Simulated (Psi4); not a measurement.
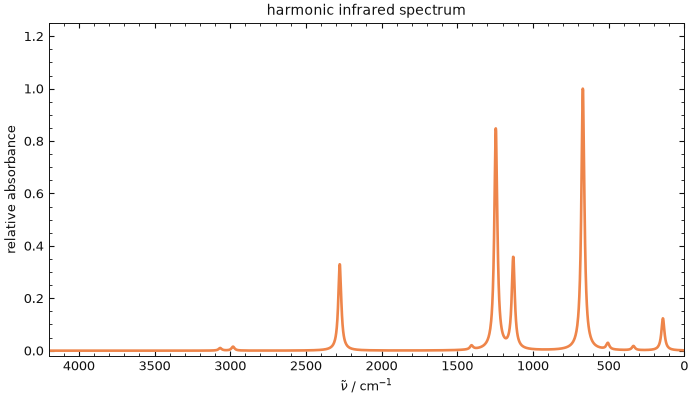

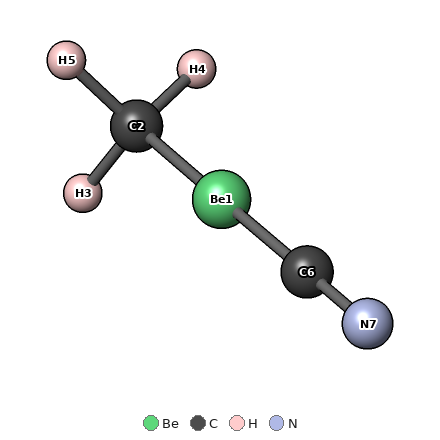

Infrared spectrum of C₂H₃BeN (BeMe(CN)), SMILES [CH3][Be][C]#N, singlet. Unscaled harmonic wavenumbers and double-harmonic intensities, SVWN-RPA/6-31G(d) with Psi4 1.11, at a geometry relaxed at this level, isolated molecule. Modes within 2 cm⁻¹ of each other count as one line, with their intensities summed. Lorentzian lines of 24 cm⁻¹ full width. Close modes add up in the curve.

Question: Which lines are the most intense?

Answer: 669.7 cm⁻¹ (225.8 km/mol), 1244.8 cm⁻¹ (190.4 km/mol) and 1129.7 cm⁻¹ (78.9 km/mol).

Question: Which is the highest mode?

Answer: 3066.4 cm⁻¹ (2.2 km/mol), a very weak line.

Caveats: double-zeta basis.

The Psi4 run behind this (7 atoms in its input) needed 84 s of wall time on one thread of AMD EPYC 7R43 (Zen 3). Command: `psi4 -i calc.dat -o calc.out -n 1`. The host was shared with other jobs, which can slow a run.
